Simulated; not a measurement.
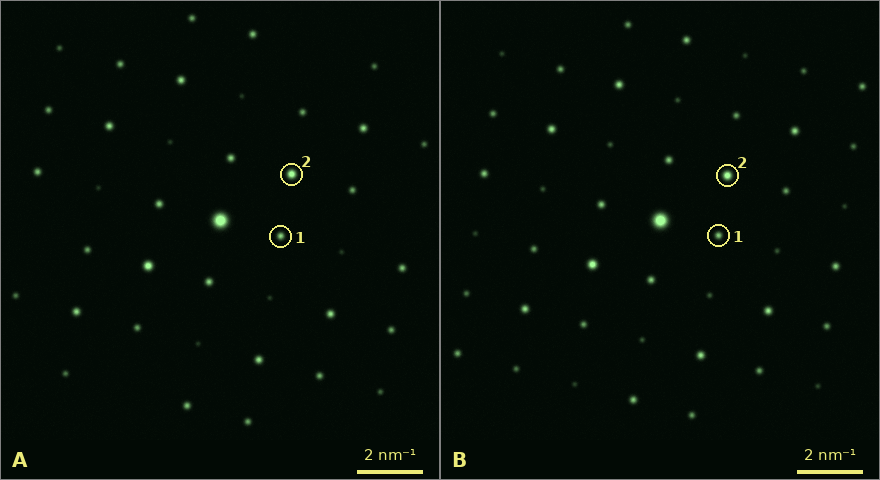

Kinematic electron diffraction patterns (200 kV, B = 0.5 Å², same scale) along [001] of the run's own cell, for the start and the end of one relaxation of Cs2Na with DFT PBE, scalar-relativistic, plane waves, PAW. k mesh 12×12×12. The start is a generated model structure, and the relaxation ends in the nearest stationary point of its symmetry, not necessarily the ground state. Spot 1 is 0 -1 0 and spot 2 is 1 -1 0 in both.

Start structure:

```
CELL_PARAMETERS angstrom
-2.81338 2.81338 7.97278
2.81338 -2.81338 7.97278
2.81338 2.81338 -7.97278
ATOMIC_POSITIONS crystal
Cs 0.64692 0.64692 0.00000
Cs 0.35308 0.35308 0.00000
Na 0.00000 0.00000 0.00000
```

Which pattern belongs to the start structure, and which to the relaxed one?

Answer. B is the start: its cell gives d(1) = 5.306 Å, d(2) = 3.979 Å and an angle of 48.2°. A is the relaxed structure, with d(1) = 5.115 Å (-3.6 %), d(2) = 3.776 Å (-5.1 %) and 47.4°.

Summarise the relaxation behind the change.

Answer. The volume changed by +0.5 % to 84.56 Å³ an atom; with the mean shift removed, the atoms moved by up to 0.11 Å relative to the cell; the space group stayed I4/mmm (No. 139); the free energy fell by 4.2 meV an atom. Relaxed cell: a = 9.664 Å, b = 9.664 Å, c = 9.664 Å, α = 147.92°, β = 147.92°, γ = 46.00°.

Run time: the PBE cell relaxation behind this (3 atoms in its input) took 6.9 min of wall time on one thread of Arm Neoverse V1, with a peak memory of 1.1 GiB. Command: `dft run input.yaml --threads 1 --pin off --max-ram 2560MiB --backend cpu --events-out ev --progress --plain --runs-dir out`. The host was shared, and the program was a development build.
